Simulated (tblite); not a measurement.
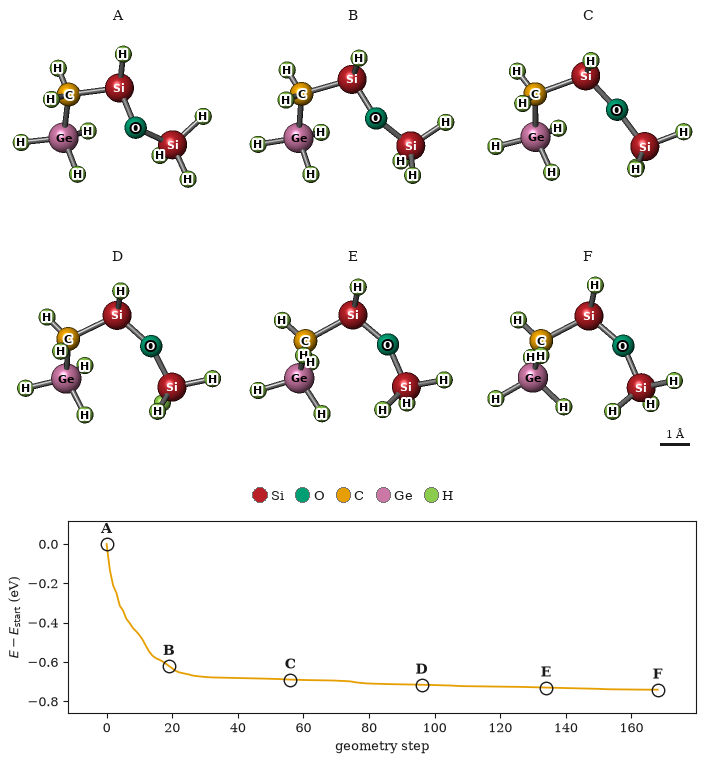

Frames of a relaxation of CH$_{9}$GeOSi$_{2}$ (multiplicity 2), marked on the history of the run. A ball-and-stick model, seen at a tilt.

These are results of tblite 0.8.0, GFN2-xTB geometry optimisation, gas phase, not measurements. 

**What happens along the run?**

After 168 geometry steps the energy has fallen by 0.740 eV. The largest move after the best rigid fit is that of an H atom, 1.64 Å. Largest moves by element: H 1.64 Å, O 1.45 Å, Si 0.70 Å, C 0.28 Å, Ge 0.10 Å. Among the contacts that change: Si–Si 2.731 → 3.164 Å, O–Si 1.723 → 1.629 Å, O–Si 1.701 → 1.618 Å, Ge–H 1.543 → 1.494 Å. Among the angles between lasting bonds that change: Si–O–Si 105.8° → 154.1°, O–Si–H 109.5° → 102.9°, O–Si–H 110.4° → 104.1°. Groups turn about O–Si by about 145°, O–Si by about 105°. From step 0 to 19: the O atom moves most (0.65 Å), energy −0.619 eV. From step 19 to 56: the O atom moves most (0.63 Å), energy −0.069 eV. From step 56 to 96: an H atom moves most (0.48 Å), energy −0.026 eV. From step 96 to 134: an H atom moves most (0.51 Å), energy −0.015 eV. From step 134 to 168: an H atom moves most (0.55 Å), energy −0.011 eV.

```json
{"step": "0", "E − E(0), eV": "0.0000"}
{"step": "1", "E − E(0), eV": "-0.1327"}
{"step": "2", "E − E(0), eV": "-0.2113"}
{"step": "3", "E − E(0), eV": "-0.2485"}
{"step": "4", "E − E(0), eV": "-0.3132"}
{"step": "5", "E − E(0), eV": "-0.3374"}
{"step": "6", "E − E(0), eV": "-0.3794"}
{"step": "7", "E − E(0), eV": "-0.4011"}
{"step": "8", "E − E(0), eV": "-0.4261"}
{"step": "9", "E − E(0), eV": "-0.4433"}
{"step": "10", "E − E(0), eV": "-0.4624"}
{"step": "18", "E − E(0), eV": "-0.6070"}
{"step": "27", "E − E(0), eV": "-0.6701"}
{"step": "35", "E − E(0), eV": "-0.6790"}
{"step": "43", "E − E(0), eV": "-0.6819"}
{"step": "52", "E − E(0), eV": "-0.6856"}
{"step": "60", "E − E(0), eV": "-0.6907"}
{"step": "68", "E − E(0), eV": "-0.6929"}
{"step": "77", "E − E(0), eV": "-0.7047"}
{"step": "85", "E − E(0), eV": "-0.7111"}
{"step": "93", "E − E(0), eV": "-0.7140"}
{"step": "101", "E − E(0), eV": "-0.7167"}
{"step": "110", "E − E(0), eV": "-0.7222"}
{"step": "118", "E − E(0), eV": "-0.7244"}
{"step": "126", "E − E(0), eV": "-0.7257"}
{"step": "135", "E − E(0), eV": "-0.7295"}
{"step": "143", "E − E(0), eV": "-0.7327"}
{"step": "151", "E − E(0), eV": "-0.7367"}
{"step": "160", "E − E(0), eV": "-0.7397"}
{"step": "168", "E − E(0), eV": "-0.7399"}
```

Time and hardware: the GFN2-xTB geometry optimisation behind this (14 atoms in its input) took 1.1 s of wall time on one thread of Arm Neoverse V1, with a peak memory of 0.18 GiB. The host was shared with other jobs, which can slow a run.
